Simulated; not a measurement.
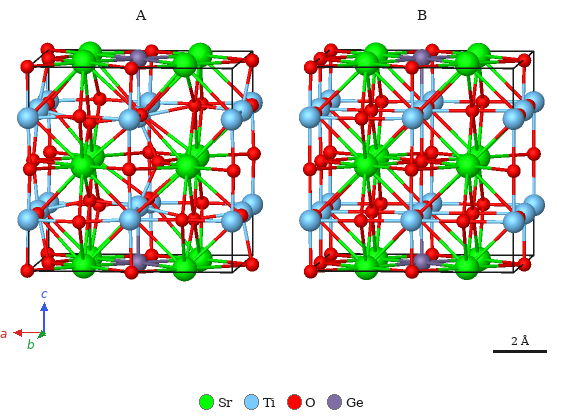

Two geometries of a defect cell of composition Sr₈Ti₈O₂₃Ge (cell charge −2), drawn at one scale. One is the start of a relaxation, the other its converged end. The picture is a ball-and-stick view of the cell of the calculation (origin shifted), seen from a free direction.

Computed with DFT, PBEsol, PAW, plane waves. (plane-wave cutoff 420 eV; k-point mesh 1 × 1 × 1; mesh shifted by (0.25, 0.25, 0.25); collinear spin; atoms relaxed in a fixed cell; force threshold 0.03 eV/Å; at most 80 steps)

Which one is relaxed?

Answer. Structure A is the relaxed one. Over 19 geometry steps the energy falls by 4.055 eV per cell of the calculation. The largest force component goes from 12 to 0.025 eV/Å. An O atom moves most: 0.68 Å roughly along −a. By element the largest moves are O 0.68 Å, Ge 0.33 Å, Ti 0.28 Å, Sr 0.28 Å. The lattice vectors keep their values. Some distances before and after: O–Sr 2.687 → 3.392 Å, O–Sr 2.733 → 3.351 Å, O–Sr 2.771 → 3.364 Å, O–Sr 2.751 → 3.218 Å. Among the angles between lasting bonds that change: Ti–O–Ti 179.2° → 132.8°, O–Ti–Ge 179.6° → 154.6°, Sr–O–Sr 90.2° → 113.6°. The program noted that the starting moments weren't kept.

Limits of the set-up: the periodic images lie only 7.8 Å apart, so the values are limited by the cell's size; the cell is charged, on a uniform background, and energies carry no finite-size correction.

The PBEsol relaxation behind this (40 atoms in its input) took 2.9 min of wall time on 7 threads of Arm Neoverse V2. Launch command: `dft run in.yaml --threads 7 --pin off --max-ram 13300MiB --runs-dir r --events-out ev --progress --plain`. The host was shared, so the time is rough. The program was a development build.
